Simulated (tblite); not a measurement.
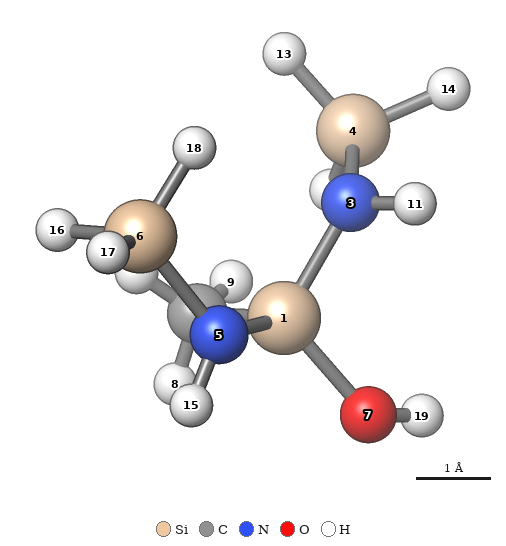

*The structure as given in the input (ball-and-stick view, seen at a tilt; atoms are numbered from 1 in the order of the input).*

Bond lengths as drawn: C–H 1.04 to 1.05 Å, C–Si 1.85 Å, H–N 1.03 to 1.05 Å, H–O 0.98 Å, H–Si 1.41 to 1.44 Å, N–Si 1.80 to 1.83 Å and O–Si 1.77 Å.

# Geometry relaxation, with input and output: CH12N2OSi3 (part 1 of 3)

System: CH12N2OSi3, SMILES C[Si](O)(N[SiH3])N[SiH3].
Method: GFN2-xTB geometry optimisation, gas phase (tblite 0.8.0).

Input file:
```
{"job": {"kind": "relax", "xc": "GFN2-xTB", "basis": "xTB"}, "charge": 0, "multiplicity": 1}
Si     1.396160     0.922978     0.002403
C      0.320191     1.141565    -1.491666
N      0.338769     0.864927     1.488812
Si    -1.329931     1.590972     1.316637
N      2.319615    -0.614684    -0.111063
Si     1.359411    -2.137845    -0.058317
O      2.505338     2.301846     0.133551
H      0.895289     1.471844    -2.290573
H     -0.428872     1.840407    -1.287644
H     -0.112815     0.220795    -1.730227
H      0.815006     1.050968     2.383512
H     -1.374393     2.463668     0.211943
H     -2.289533     0.565803     1.140167
H     -1.655560     2.312774     2.514355
H      3.111192    -0.600866    -0.800903
H      0.610276    -2.302669    -1.242246
H      2.228539    -3.250858     0.080782
H      0.492026    -2.079453     1.067603
H      2.264365     3.212132     0.400427
```

The first line tells a small driver script what to run in tblite; the rest is the geometry in Å.

Command:
```bash
OMP_NUM_THREADS=1 python <driver script> task.json out
```

Output:
```
step      E/eV     max force
  0    -638.11106    2.924
  1    -638.61036    1.483
  2    -638.83106    0.836
  3    -638.87808    0.604
  4    -638.96978    0.860
  5    -639.03246    0.971
  6    -639.12605    0.619
  7    -639.16754    0.558
  8    -639.20319    0.309
  9    -639.21880    0.312
 10    -639.23342    0.300
 11    -639.25113    0.402
 12    -639.27116    0.436
 13    -639.28977    0.290
 14    -639.30583    0.270
 15    -639.32172    0.354
 16    -639.33825    0.325
 17    -639.35074    0.248
 18    -639.35712    0.261
 19    -639.36263    0.226
 20    -639.37044    0.247
 21    -639.38010    0.250
 22    -639.38625    0.172
 23    -639.39035    0.153
 24    -639.39328    0.178
 25    -639.39581    0.118
 26    -639.39736    0.074
 27    -639.39830    0.088
 28    -639.39927    0.120
 29    -639.40048    0.111
 30    -639.40153    0.081
 31    -639.40241    0.092
 32    -639.40332    0.101
 33    -639.40445    0.128
 34    -639.40566    0.116
 35    -639.40668    0.070
 36    -639.40744    0.055
 37    -639.40810    0.076
 38    -639.40884    0.084
 39    -639.40964    0.070
 40    -639.41045    0.070
 41    -639.41122    0.063
 42    -639.41191    0.076
 43    -639.41250    0.059
 44    -639.41293    0.050
 45    -639.41333    0.048
 46    -639.41385    0.060
 47    -639.41457    0.062
 48    -639.41538    0.073
 49    -639.41605    0.062
 50    -639.41648    0.046
 51    -639.41682    0.048
 52    -639.41721    0.051
 53    -639.41764    0.076
 54    -639.41802    0.048
 55    -639.41846    0.085
 56    -639.41899    0.061
 57    -639.41970    0.068
 58    -639.42025    0.074
 59    -639.42066    0.070
 60    -639.42098    0.060
 61    -639.42132    0.047
 62    -639.42189    0.051
 63    -639.42248    0.064
 64    -639.42304    0.072
 65    -639.42353    0.058
 66    -639.42409    0.062
 67    -639.42458    0.075
 68    -639.42506    0.069
 69    -639.42540    0.056
 70    -639.42591    0.050
 71    -639.42644    0.058
 72    -639.42718    0.064
 73    -639.42768    0.051
 74    -639.42797    0.041
 75    -639.42820    0.036
 76    -639.42849    0.054
 77    -639.42888    0.061
 78    -639.42927    0.045
 79    -639.42956    0.049
 80    -639.42983    0.051
 81    -639.43015    0.047
 82    -639.43057    0.060
 83    -639.43100    0.048
 84    -639.43130    0.031
 85    -639.43152    0.041
 86    -639.43176    0.037
 87    -639.43212    0.042
 88    -639.43265    0.044
 89    -639.43296    0.044
 90    -639.43319    0.033
 91    -639.43342    0.034
 92    -639.43370    0.036
 93    -639.43400    0.048
 94    -639.43434    0.046
 95    -639.43476    0.041
 96    -639.43530    0.052
 97    -639.43589    0.062
 98    -639.43618    0.058
 99    -639.43661    0.055
100    -639.43682    0.040
101    -639.43725    0.034
102    -639.43742    0.030
103    -639.43764    0.025
104    -639.43776    0.024
105    -639.43786    0.023
106    -639.43795    0.025
107    -639.43803    0.021
108    -639.43810    0.019
109    -639.43817    0.021
110    -639.43822    0.019
111    -639.43828    0.018
112    -639.43834    0.019
113    -639.43844    0.027
114    -639.43858    0.032
115    -639.43876    0.031
116    -639.43894    0.036
117    -639.43912    0.042
118    -639.43934    0.042
119    -639.43962    0.053
120    -639.43998    0.071
121    -639.44037    0.070
122    -639.44073    0.049
123    -639.44106    0.041
124    -639.44134    0.037
125    -639.44154    0.046
126    -639.44176    0.037
127    -639.44197    0.039
128    -639.44222    0.034
129    -639.44242    0.035
130    -639.44271    0.033
131    -639.44293    0.027
132    -639.44313    0.030
133    -639.44328    0.027
134    -639.44339    0.030
135    -639.44352    0.027
136    -639.44368    0.021
137    -639.44383    0.028
138    -639.44396    0.024
139    -639.44408    0.034
140    -639.44421    0.031
141    -639.44436    0.028
142    -639.44451    0.031
143    -639.44463    0.023
144    -639.44474    0.031
145    -639.44488    0.037
146    -639.44508    0.044
147    -639.44530    0.045
148    -639.44547    0.034
149    -639.44557    0.022
150    -639.44567    0.033
151    -639.44580    0.036
152    -639.44596    0.035
153    -639.44610    0.028
154    -639.44622    0.022
155    -639.44637    0.030
156    -639.44653    0.032
157    -639.44666    0.035
158    -639.44678    0.030
159    -639.44689    0.026
160    -639.44704    0.036
161    -639.44718    0.036
162    -639.44728    0.024
163    -639.44737    0.024
164    -639.44746    0.024
165    -639.44756    0.028
166    -639.44767    0.016
167    -639.44771    0.016
168    -639.44775    0.016
169    -639.44779    0.019
170    -639.44785    0.021
171    -639.44792    0.015
172    -639.44797    0.015
173    -639.44803    0.018
174    -639.44809    0.022
175    -639.44814    0.020
176    -639.44818    0.013
177    -639.44821    0.012
178    -639.44824    0.015
179    -639.44829    0.016
180    -639.44833    0.014
181    -639.44837    0.013
182    -639.44842    0.014
183    -639.44847    0.016
184    -639.44854    0.017
185    -639.44864    0.019
186    -639.44875    0.023
187    -639.44888    0.028
188    -639.44906    0.041
189    -639.44929    0.037
190    -639.44958    0.039
191    -639.44991    0.043
192    -639.45024    0.054
193    -639.45065    0.109
194    -639.45109    0.106
195    -639.45181    0.073
196    -639.45260    0.132
197    -639.45316    0.051
198    -639.45350    0.075
199    -639.45403    0.075
200    -639.45361    0.122
201    -639.45361    0.122
202    -639.45800    0.043
203    -639.45888    0.054
204    -639.45948    0.079
205    -639.45934    0.086
206    -639.45962    0.056
207    -639.45933    0.097
208    -639.45992    0.028
209    -639.45997    0.025
210    -639.46001    0.010
211    -639.46003    0.010
212    -639.46006    0.006
```

Trajectory as extended XYZ (Å, eV, eV/Å), 28 frames, from step=0 to step=212:
```
19
Properties=species:S:1:pos:R:3:forces:R:3 step=0 energy=-638.11106
Si    1.3962    0.9230    0.0024    1.6770   0.7430   2.2770
C     0.3202    1.1416   -1.4917    0.4590  -0.1530   0.8450
N     0.3388    0.8649    1.4888   -0.4470   1.1580  -1.0670
Si   -1.3299    1.5910    1.3166    2.3190  -1.0410   1.2140
N     2.3196   -0.6147   -0.1111   -0.4050   0.1230  -0.6220
Si    1.3594   -2.1378   -0.0583    1.2170   1.8350   0.3520
O     2.5053    2.3018    0.1336   -1.1990  -1.0870   0.0140
H     0.8953    1.4718   -2.2906    0.8850   0.5490  -1.4990
H    -0.4289    1.8404   -1.2876   -0.9650   0.8720  -0.1160
H    -0.1128    0.2208   -1.7302   -0.7200  -1.2030  -0.4500
H     0.8150    1.0510    2.3835   -0.4160  -0.2310  -0.8830
H    -1.3744    2.4637    0.2119   -0.1990   0.9600  -0.7470
H    -2.2895    0.5658    1.1402   -0.6020  -0.9090  -0.1890
H    -1.6556    2.3128    2.5144    0.0080   0.3100   0.5300
H     3.1112   -0.6009   -0.8009   -1.1620   0.0300   1.0980
H     0.6103   -2.3027   -1.2422   -0.7280  -0.1610  -1.1500
H     2.2285   -3.2509    0.0808    0.8170  -0.6400   0.0500
H     0.4920   -2.0795    1.0676   -0.4670   0.1400   0.6280
H     2.2644    3.2121    0.4004   -0.0720  -1.2950  -0.2850
19
Properties=species:S:1:pos:R:3:forces:R:3 step=8 energy=-639.20319
Si    1.3912    0.9634    0.0110    0.0860  -0.1150   0.2620
C     0.3469    1.1503   -1.5378   -0.0280   0.0320   0.0330
N     0.3379    1.1101    1.3809    0.1730  -0.0570  -0.0250
Si   -1.3133    1.5696    1.3727   -0.1420   0.1130   0.0230
N     2.1952   -0.5710   -0.0357    0.0980   0.1250  -0.0180
Si    1.3698   -2.0821   -0.0534   -0.0920  -0.1360   0.0500
O     2.5657    2.0934    0.1693   -0.1490   0.0880  -0.0710
H     0.9469    1.4604   -2.3792    0.0520  -0.0380  -0.2480
H    -0.4383    1.8726   -1.3971   -0.1370   0.1770  -0.1390
H    -0.1194    0.1998   -1.7519   -0.0660  -0.0650  -0.2210
H     0.7661    0.9465    2.2754    0.0030  -0.1020   0.0230
H    -1.4382    2.5542    0.3064   -0.2050   0.1550  -0.1240
H    -2.2301    0.4532    1.1401    0.0010  -0.0450   0.0470
H    -1.5621    2.2984    2.6063   -0.0670  -0.0650   0.2860
H     3.0072   -0.5279   -0.6257    0.2310  -0.0480   0.0770
H     0.5977   -2.2936   -1.2870   -0.0410  -0.0430  -0.0100
H     2.3549   -3.1559    0.0687    0.1000   0.0620  -0.0100
H     0.4915   -2.0214    1.1041   -0.1270  -0.0690   0.0710
H     2.1957    2.9545    0.3605    0.3080   0.0300  -0.0070
19
Properties=species:S:1:pos:R:3:forces:R:3 step=16 energy=-639.33825
Si    1.3453    0.9670   -0.0262    0.1860   0.0270   0.2030
C     0.3404    1.1625   -1.6092   -0.0700   0.0070  -0.0860
N     0.3241    1.1894    1.3635    0.1690  -0.0970  -0.0460
Si   -1.3369    1.6303    1.4201   -0.1190  -0.0580  -0.0090
N     2.1712   -0.5585   -0.0150   -0.0420   0.0950  -0.0350
Si    1.3623   -2.0772   -0.0266   -0.0700  -0.1440  -0.0140
O     2.5815    2.0266    0.1177    0.0750   0.1020  -0.1240
H     0.9620    1.4190   -2.4521    0.2690   0.0780  -0.1660
H    -0.4267    1.9155   -1.5443   -0.1470   0.2120   0.0990
H    -0.1495    0.2355   -1.8600   -0.1320  -0.2380   0.0030
H     0.7139    0.8450    2.2296   -0.0270   0.0440  -0.1570
H    -1.6019    2.6278    0.3742    0.0160  -0.0180   0.1200
H    -2.1704    0.4471    1.1880   -0.1320  -0.0020   0.0100
H    -1.5586    2.1977    2.7511   -0.0290  -0.0010   0.0180
H     3.0789   -0.5388   -0.4540   -0.0660   0.0700   0.1350
H     0.5846   -2.3195   -1.2596    0.0360  -0.0160   0.0810
H     2.4463   -3.0594    0.0641   -0.0710  -0.0240   0.0450
H     0.4431   -2.0585    1.1168    0.0750  -0.0720  -0.0680
H     2.3557    2.9228    0.3494    0.0800   0.0350  -0.0100
19
Properties=species:S:1:pos:R:3:forces:R:3 step=24 energy=-639.39328
Si    1.3469    1.0130   -0.0734    0.0040  -0.0660   0.1650
C     0.3407    1.1806   -1.6623    0.0100   0.0480   0.0010
N     0.3155    1.2187    1.3144    0.0280  -0.0260   0.0600
Si   -1.3610    1.6067    1.4561   -0.0490   0.0260  -0.0430
N     2.1189   -0.5389   -0.0135    0.0980   0.0260  -0.0190
Si    1.3637   -2.0885   -0.0189   -0.0340  -0.0160   0.0030
O     2.6216    2.0404    0.0121   -0.0880   0.0200   0.0040
H     1.0029    1.4053   -2.4895   -0.0060   0.0370  -0.1220
H    -0.4047    1.9619   -1.6001   -0.0280   0.0990  -0.0160
H    -0.1763    0.2572   -1.8944    0.0000  -0.0350   0.0230
H     0.6983    0.8018    2.1514    0.0210   0.0520  -0.0980
H    -1.6725    2.6601    0.4839    0.0340  -0.0360   0.0170
H    -2.2265    0.4420    1.2192    0.0070   0.0260   0.0070
H    -1.5646    2.1295    2.8137    0.0420  -0.0650  -0.0220
H     3.0900   -0.5077   -0.2813   -0.0650  -0.0190   0.0600
H     0.5803   -2.3547   -1.2387    0.0590   0.0070   0.0160
H     2.4639   -3.0514    0.0963   -0.0530   0.0260   0.0100
H     0.4421   -2.1307    1.1198    0.0290  -0.0250   0.0080
H     2.4862    2.9292    0.3328   -0.0090  -0.0800  -0.0560
19
Properties=species:S:1:pos:R:3:forces:R:3 step=32 energy=-639.40332
Si    1.3356    1.0110   -0.0857    0.0490   0.0050   0.0820
C     0.3419    1.2035   -1.6804   -0.0010   0.0000   0.0250
N     0.3113    1.2198    1.3049    0.0110  -0.0270   0.0130
Si   -1.3659    1.5977    1.4573   -0.0190   0.0110  -0.0140
N     2.1097   -0.5378   -0.0042    0.0110   0.0120  -0.0130
Si    1.3595   -2.0888   -0.0090   -0.0020  -0.0350   0.0030
O     2.6121    2.0311   -0.0098    0.0530   0.0050   0.0080
H     0.9935    1.4153   -2.5218    0.0080  -0.0130  -0.0140
H    -0.3905    1.9992   -1.6182   -0.0280   0.0110   0.0000
H    -0.1816    0.2776   -1.8882   -0.0710   0.0240  -0.0670
H     0.7106    0.8098    2.1364   -0.0040   0.0350  -0.0440
H    -1.6722    2.6644    0.4995    0.0130  -0.0290   0.0190
H    -2.2453    0.4434    1.2210    0.0230   0.0130  -0.0230
H    -1.5452    2.0825    2.8297    0.0100  -0.0160   0.0050
H     3.0924   -0.5080   -0.2171   -0.0110  -0.0030   0.0240
H     0.6025   -2.3566   -1.2406   -0.0080   0.0160  -0.0040
H     2.4528   -3.0518    0.1133    0.0380  -0.0210   0.0130
H     0.4484   -2.1596    1.1345   -0.0300   0.0050   0.0100
H     2.4956    2.9218    0.3062   -0.0400   0.0060  -0.0240
19
Properties=species:S:1:pos:R:3:forces:R:3 step=40 energy=-639.41045
Si    1.3378    1.0033   -0.1018   -0.0360   0.0290   0.0130
C     0.3338    1.2248   -1.6914   -0.0140  -0.0070  -0.0250
N     0.3124    1.2165    1.2861    0.0020  -0.0070   0.0440
Si   -1.3632    1.5849    1.4600   -0.0080  -0.0050  -0.0090
N     2.1011   -0.5474   -0.0011    0.0340   0.0410  -0.0150
Si    1.3617   -2.1030    0.0084    0.0080   0.0000  -0.0080
O     2.6183    2.0211   -0.0129    0.0010  -0.0230  -0.0040
H     0.9855    1.4161   -2.5379    0.0300   0.0150  -0.0040
H    -0.3732    2.0445   -1.6258    0.0300   0.0290   0.0400
H    -0.2331    0.3292   -1.9178   -0.0150  -0.0350   0.0320
H     0.7292    0.8366    2.1223    0.0080   0.0100  -0.0120
H    -1.6696    2.6651    0.5204   -0.0120   0.0200   0.0200
H    -2.2515    0.4443    1.1965    0.0230  -0.0130  -0.0170
H    -1.5216    2.0218    2.8517   -0.0120   0.0040  -0.0240
H     3.0972   -0.5160   -0.1298    0.0260  -0.0040   0.0030
H     0.6220   -2.3474   -1.2335   -0.0430  -0.0290  -0.0460
H     2.4598   -3.0590    0.1433    0.0320  -0.0210   0.0100
H     0.4383   -2.1874    1.1405   -0.0360   0.0030   0.0300
H     2.4801    2.9262    0.2506   -0.0190  -0.0080  -0.0300
```

Cost: the GFN2-xTB geometry optimisation behind this (19 atoms in its input) took 9.6 s (wall time) on one thread of Arm Neoverse V2. The host was shared with other jobs.
